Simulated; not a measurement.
# Run report: CH5AlBNO, geometry relaxation (part 1 of 3)

CH5AlBNO, SMILES N[BH][Al]1[CH2][O]1, computed with RHF/def2-SVP.

The run did not end well. It belongs to a series of runs on one base structure; here: end point A relaxed.

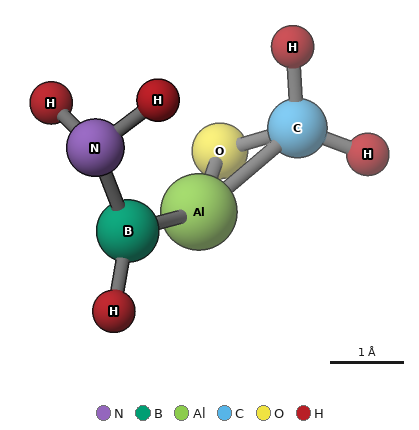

Figure 1. The starting structure (ball-and-stick view, seen at a tilt). Sticks mark near contacts.

**What the run reported**

- outcome: not converged
- hardware: 1 thread of Intel Xeon (Sapphire Rapids), 16 GiB of memory available, shared host
- wall time: 77 s
- peak memory: 0.2 GiB

The run did not converge: “geometry relaxation did not converge after 40 steps: max|allowed force component| = 4.21e-2 eV/Å (threshold 1.5e-2). Raise `relax.max_steps` over both its present limit and 40, loosen `relax.f_tol`, or start from a geometry closer to equilibrium …” Its last values are not results.

**The input**
```yaml
crystal:
  periodic: [false, false, false]
  atoms:
    - { symbol: "N", position_ang: [-1.6609, -1.5057, 0.4308] }
    - { symbol: B, position_ang: [-0.2049, -1.6518, 0.3569] }
    - { symbol: Al, position_ang: [0.9909, -0.1272, -0.3426] }
    - { symbol: C, position_ang: [1.125, 1.8034, -0.2177] }
    - { symbol: O, position_ang: [1.4039, 1.28, -1.4933] }
    - { symbol: H, position_ang: [-1.8921, -0.6078, 1.0152] }
    - { symbol: H, position_ang: [-2.0038, -1.2237, -0.5429] }
    - { symbol: H, position_ang: [0.3169, -2.6518, 0.7037] }
    - { symbol: H, position_ang: [0.0896, 2.3547, -0.2135] }
    - { symbol: H, position_ang: [1.9185, 2.2788, 0.3063] }
basis:
  gaussian: { orbitals: def2-SVP }
hamiltonian:
  xc: hf
relax:
  f_tol: 0.015
  max_steps: 40
output:
  orbitals: {}
```

Launched with:
```bash
dft run input.yaml --threads 1 --pin off --max-ram 2048MiB --backend cpu --events-out ev --progress --plain --runs-dir out
```

**Output**
```
The last accepted step is kept in [file] (removed where the run ends without a failure and the disk answers)
Engine: dft, x86_64-unknown-linux-gnu
Functional definition: HF
  exchange = exact_x
  correlation = 0
1071 factors; integrals over basis functions are off by at most 3.8e-4 eV
mean field evaluation 1: about -11868.1678 eV, gradient 4.7e1 eV
mean field evaluation 2: about -11868.2834 eV, gradient 4.7e1 eV
mean field evaluation 4: about -11873.9610 eV, gradient 5.3e0 eV
mean field evaluation 8: about -11874.0864 eV, gradient 5.0e-1 eV
mean field -11874.08847586 eV, -436.3647029416 hartree, gradient 3.1e-5 eV, S^2 0.000000; 0 other end points of the search recorded, 0 dependent functions left out
the calculation of the forces begins
reference -11874.08847586 eV, -436.3647029416 hartree; 22, 22 occupied and 77, 77 virtual orbitals, 1071 factors
relax step   1: F+E_penalty+E_count = -11874.08847586 eV  Δ(F+E_penalty+E_count) = +0.000e0 eV  max|allowed force component| = 3.682e0 eV/Å  Δτ_max = 0.0000 Å  (42 SCF iters, accepted)
these checks for a lower state are left out or cut short: starts, cluster_reference, orbital_swaps, neighbouring_geometries, increment
1071 factors; integrals over basis functions are off by at most 4.0e-4 eV
mean field evaluation 16: about -11874.7785 eV, gradient 7.7e-1 eV
mean field -11874.78131212 eV, -436.3901642044 hartree, gradient 5.1e-5 eV, S^2 0.000000; 0 other end points of the search recorded, 0 dependent functions left out
[... from here on the field's lines of each further geometry are left out, up to the last ...]
relax step   2: F+E_penalty+E_count = -11874.78131212 eV  Δ(F+E_penalty+E_count) = -6.928e-1 eV  max|allowed force component| = 1.593e0 eV/Å  Δτ_max = 0.1904 Å  (39 SCF iters, accepted)
relax step   3: F+E_penalty+E_count = -11875.04106752 eV  Δ(F+E_penalty+E_count) = -2.598e-1 eV  max|allowed force component| = 7.852e-1 eV/Å  Δτ_max = 0.1955 Å  (37 SCF iters, accepted)
relax step   4: F+E_penalty+E_count = -11875.20654402 eV  Δ(F+E_penalty+E_count) = -1.655e-1 eV  max|allowed force component| = 9.255e-1 eV/Å  Δτ_max = 0.1962 Å  (37 SCF iters, accepted)
relax step   5: F+E_penalty+E_count = -11875.41663234 eV  Δ(F+E_penalty+E_count) = -2.101e-1 eV  max|allowed force component| = 1.107e0 eV/Å  Δτ_max = 0.1970 Å  (36 SCF iters, accepted)
relax step   6: F+E_penalty+E_count = -11875.68121375 eV  Δ(F+E_penalty+E_count) = -2.646e-1 eV  max|allowed force component| = 1.369e0 eV/Å  Δτ_max = 0.1950 Å  (36 SCF iters, accepted)
relax step   7: F+E_penalty+E_count = -11875.94662203 eV  Δ(F+E_penalty+E_count) = -2.654e-1 eV  max|allowed force component| = 1.703e0 eV/Å  Δτ_max = 0.1997 Å  (36 SCF iters, accepted)
relax step   8: F+E_penalty+E_count = -11876.13408987 eV  Δ(F+E_penalty+E_count) = -1.875e-1 eV  max|allowed force component| = 1.342e0 eV/Å  Δτ_max = 0.2000 Å  (35 SCF iters, accepted)
relax step   9: F+E_penalty+E_count = -11876.26221372 eV  Δ(F+E_penalty+E_count) = -1.281e-1 eV  max|allowed force component| = 1.931e0 eV/Å  Δτ_max = 0.1947 Å  (35 SCF iters, accepted)
relax step  10: F+E_penalty+E_count = -11876.40030194 eV  Δ(F+E_penalty+E_count) = -1.381e-1 eV  max|allowed force component| = 1.294e0 eV/Å  Δτ_max = 0.2000 Å  (36 SCF iters, accepted)
relax step  11: F+E_penalty+E_count = -11876.50529796 eV  Δ(F+E_penalty+E_count) = -1.050e-1 eV  max|allowed force component| = 7.228e-1 eV/Å  Δτ_max = 0.1948 Å  (35 SCF iters, accepted)
relax step  12: F+E_penalty+E_count = -11876.54454864 eV  Δ(F+E_penalty+E_count) = -3.925e-2 eV  max|allowed force component| = 4.301e-1 eV/Å  Δτ_max = 0.1837 Å  (36 SCF iters, accepted)
relax step  13: F+E_penalty+E_count = -11876.57445569 eV  Δ(F+E_penalty+E_count) = -2.991e-2 eV  max|allowed force component| = 2.290e-1 eV/Å  Δτ_max = 0.1998 Å  (34 SCF iters, accepted)
relax step  14: F+E_penalty+E_count = -11876.58883161 eV  Δ(F+E_penalty+E_count) = -1.438e-2 eV  max|allowed force component| = 3.314e-1 eV/Å  Δτ_max = 0.0958 Å  (34 SCF iters, accepted)
relax step  15: F+E_penalty+E_count = -11876.59210948 eV  Δ(F+E_penalty+E_count) = -3.278e-3 eV  max|allowed force component| = 9.988e-2 eV/Å  Δτ_max = 0.0268 Å  (36 SCF iters, accepted)
relax step  16: F+E_penalty+E_count = -11876.59286687 eV  Δ(F+E_penalty+E_count) = -7.574e-4 eV  max|allowed force component| = 3.083e-2 eV/Å  Δτ_max = 0.0174 Å  (36 SCF iters, accepted)
relax step  17: F+E_penalty+E_count = -11876.59329542 eV  Δ(F+E_penalty+E_count) = -4.286e-4 eV  max|allowed force component| = 1.575e-2 eV/Å  Δτ_max = 0.0213 Å  (36 SCF iters, accepted)
relax step  18: F+E_penalty+E_count = -11876.59353122 eV  Δ(F+E_penalty+E_count) = -2.358e-4 eV  max|allowed force component| = 3.532e-2 eV/Å  Δτ_max = 0.0351 Å  (35 SCF iters, accepted)
relax step  19: F+E_penalty+E_count = -11876.59377709 eV  Δ(F+E_penalty+E_count) = -2.459e-4 eV  max|allowed force component| = 4.484e-2 eV/Å  Δτ_max = 0.0325 Å  (36 SCF iters, accepted)
relax step  20: F+E_penalty+E_count = -11876.59396389 eV  Δ(F+E_penalty+E_count) = -1.868e-4 eV  max|allowed force component| = 1.285e-1 eV/Å  Δτ_max = 0.0568 Å  (35 SCF iters, accepted)
relax step  21: F+E_penalty+E_count = -11876.59357907 eV  Δ(F+E_penalty+E_count) = +3.848e-4 eV  max|allowed force component| = 1.443e-1 eV/Å  Δτ_max = 0.0342 Å  (35 SCF iters, rejected (line search))
relax step  22: F+E_penalty+E_count = -11876.59465862 eV  Δ(F+E_penalty+E_count) = -6.947e-4 eV  max|allowed force component| = 6.007e-2 eV/Å  Δτ_max = 0.0171 Å  (36 SCF iters, accepted)
relax step  23: F+E_penalty+E_count = -11876.59516392 eV  Δ(F+E_penalty+E_count) = -5.053e-4 eV  max|allowed force component| = 5.688e-2 eV/Å  Δτ_max = 0.0385 Å  (36 SCF iters, accepted)
relax step  24: F+E_penalty+E_count = -11876.59395654 eV  Δ(F+E_penalty+E_count) = +1.207e-3 eV  max|allowed force component| = 2.873e-1 eV/Å  Δτ_max = 0.1184 Å  (34 SCF iters, rejected (line search))
relax step  25: F+E_penalty+E_count = -11876.59497930 eV  Δ(F+E_penalty+E_count) = +1.846e-4 eV  max|allowed force component| = 1.439e-1 eV/Å  Δτ_max = 0.0401 Å  (36 SCF iters, rejected (line search))
relax step  26: F+E_penalty+E_count = -11876.59556284 eV  Δ(F+E_penalty+E_count) = -3.989e-4 eV  max|allowed force component| = 7.847e-3 eV/Å  Δτ_max = 0.0191 Å  (36 SCF iters, accepted)
relax step  27: F+E_penalty+E_count = -11876.59633875 eV  Δ(F+E_penalty+E_count) = -7.759e-4 eV  max|allowed force component| = 6.274e-2 eV/Å  Δτ_max = 0.0733 Å  (36 SCF iters, accepted)
relax step  28: F+E_penalty+E_count = -11876.59641440 eV  Δ(F+E_penalty+E_count) = -7.565e-5 eV  max|allowed force component| = 1.481e-1 eV/Å  Δτ_max = 0.0648 Å  (35 SCF iters, accepted)
relax step  29: F+E_penalty+E_count = -11876.59723993 eV  Δ(F+E_penalty+E_count) = -8.255e-4 eV  max|allowed force component| = 9.074e-2 eV/Å  Δτ_max = 0.0138 Å  (37 SCF iters, accepted)
relax step  30: F+E_penalty+E_count = -11876.59791193 eV  Δ(F+E_penalty+E_count) = -6.720e-4 eV  max|allowed force component| = 5.089e-2 eV/Å  Δτ_max = 0.0296 Å  (37 SCF iters, accepted)
relax step  31: F+E_penalty+E_count = -11876.59884912 eV  Δ(F+E_penalty+E_count) = -9.372e-4 eV  max|allowed force component| = 3.275e-2 eV/Å  Δτ_max = 0.0619 Å  (35 SCF iters, accepted)
relax step  32: F+E_penalty+E_count = -11876.58371212 eV  Δ(F+E_penalty+E_count) = +1.514e-2 eV  max|allowed force component| = 5.850e-1 eV/Å  Δτ_max = 0.1979 Å  (34 SCF iters, rejected (line search))
relax step  33: F+E_penalty+E_count = -11876.59938294 eV  Δ(F+E_penalty+E_count) = -5.338e-4 eV  max|allowed force component| = 3.573e-2 eV/Å  Δτ_max = 0.0389 Å  (36 SCF iters, accepted)
relax step  34: F+E_penalty+E_count = -11876.59911706 eV  Δ(F+E_penalty+E_count) = +2.659e-4 eV  max|allowed force component| = 1.863e-1 eV/Å  Δτ_max = 0.0979 Å  (35 SCF iters, rejected (line search))
relax step  35: F+E_penalty+E_count = -11876.59906433 eV  Δ(F+E_penalty+E_count) = +3.186e-4 eV  max|allowed force component| = 1.144e-1 eV/Å  Δτ_max = 0.0490 Å  (36 SCF iters, rejected (line search))
relax step  36: F+E_penalty+E_count = -11876.59980349 eV  Δ(F+E_penalty+E_count) = -4.205e-4 eV  max|allowed force component| = 1.628e-2 eV/Å  Δτ_max = 0.0239 Å  (36 SCF iters, accepted)
relax step  37: F+E_penalty+E_count = -11876.60012785 eV  Δ(F+E_penalty+E_count) = -3.244e-4 eV  max|allowed force component| = 4.494e-2 eV/Å  Δτ_max = 0.0495 Å  (36 SCF iters, accepted)
relax step  38: F+E_penalty+E_count = -11876.60024487 eV  Δ(F+E_penalty+E_count) = -1.170e-4 eV  max|allowed force component| = 1.637e-1 eV/Å  Δτ_max = 0.0728 Å  (36 SCF iters, accepted)
the calculation of the forces begins
reference -11876.60107889 eV, -436.4570394000 hartree; 22, 22 occupied and 77, 77 virtual orbitals, 1071 factors
relax step  39: F+E_penalty+E_count = -11876.60107889 eV  Δ(F+E_penalty+E_count) = -8.340e-4 eV  max|allowed force component| = 5.063e-2 eV/Å  Δτ_max = 0.0104 Å  (37 SCF iters, accepted)
these checks for a lower state are left out or cut short: starts, cluster_reference, orbital_swaps, neighbouring_geometries, increment
1071 factors; integrals over basis functions are off by at most 6.1e-4 eV
mean field -11876.60142484 eV, -436.4570521134 hartree, gradient 7.0e-5 eV, S^2 0.000000; 0 other end points of the search recorded, 0 dependent functions left out
the calculation of the forces begins
reference -11876.60142484 eV, -436.4570521134 hartree; 22, 22 occupied and 77, 77 virtual orbitals, 1071 factors
relax step  40: F+E_penalty+E_count = -11876.60142484 eV  Δ(F+E_penalty+E_count) = -3.459e-4 eV  max|allowed force component| = 4.208e-2 eV/Å  Δτ_max = 0.0285 Å  (36 SCF iters, accepted)
```

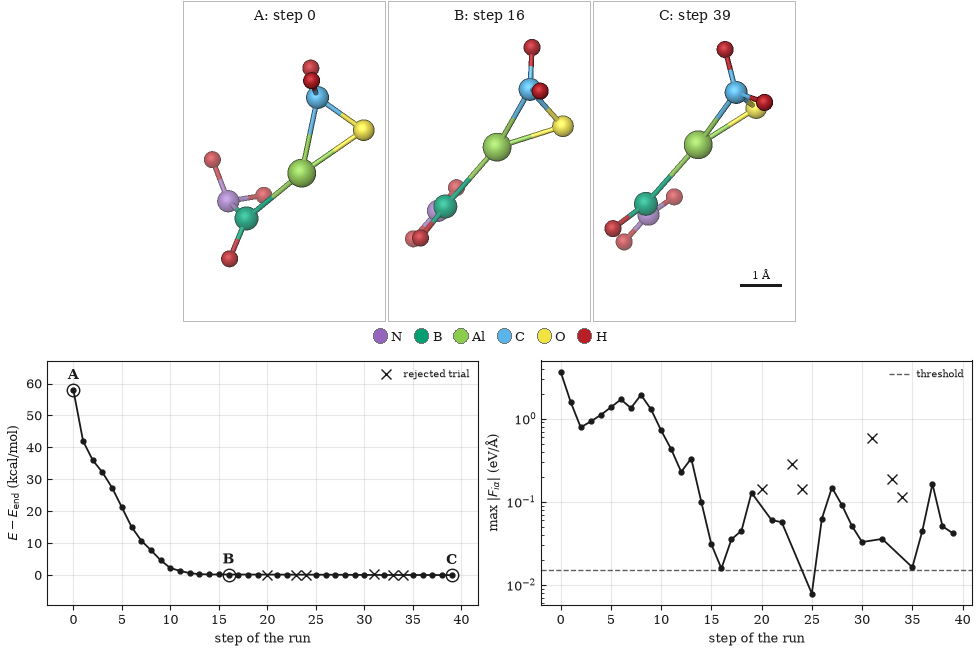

Figure 2. Frames of the relaxation (ball-and-stick view, seen at a tilt) above the curves, on which the letters mark them (the first geometry is step 0 here and step 1 in the log).

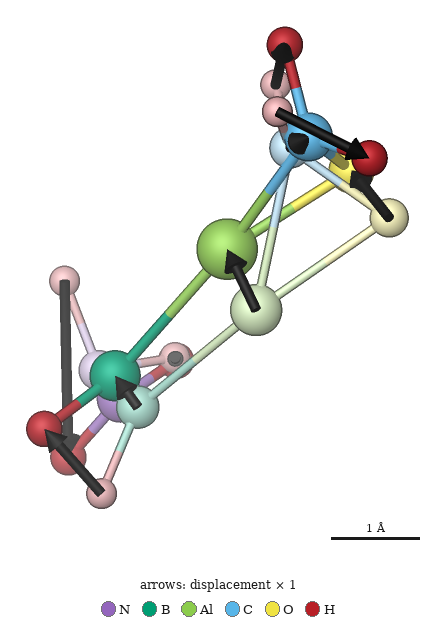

Figure 3. Start (faint) and end (solid) with the displacements as black arrows, at true length (ball-and-stick view, seen at a tilt). The two geometries are laid on each other by the best rigid fit. The relaxation stopped without meeting its thresholds, so the last structure isn't shown to be converged. After 39 geometry steps the energy has fallen by 57.9 kcal/mol. The largest force component goes from 3.7 to 0.042 eV/Å. The line search rejected the trial steps at points 20, 23, 24, 31, 33, 34 (counted from 0) and went back. The atom that moves furthest after the best rigid fit is H6 (2.12 Å). Largest moves by element: H 2.12 Å, O 1.00 Å, Al 0.81 Å, C 0.47 Å, B 0.46 Å, N 0.44 Å. Among the contacts that change: Al3–O5 1.864 → 1.709 Å, N1–H6 1.096 → 1.001 Å, B2–Al3 2.060 → 2.150 Å, C4–H9 1.173 → 1.091 Å. Among the angles that change: B2–Al3–C4 139.0° → 171.0°, B2–N1–H7 107.4° → 124.6°, B2–N1–H6 108.6° → 122.3°. (Atoms are counted from 1 in the order of the input.)
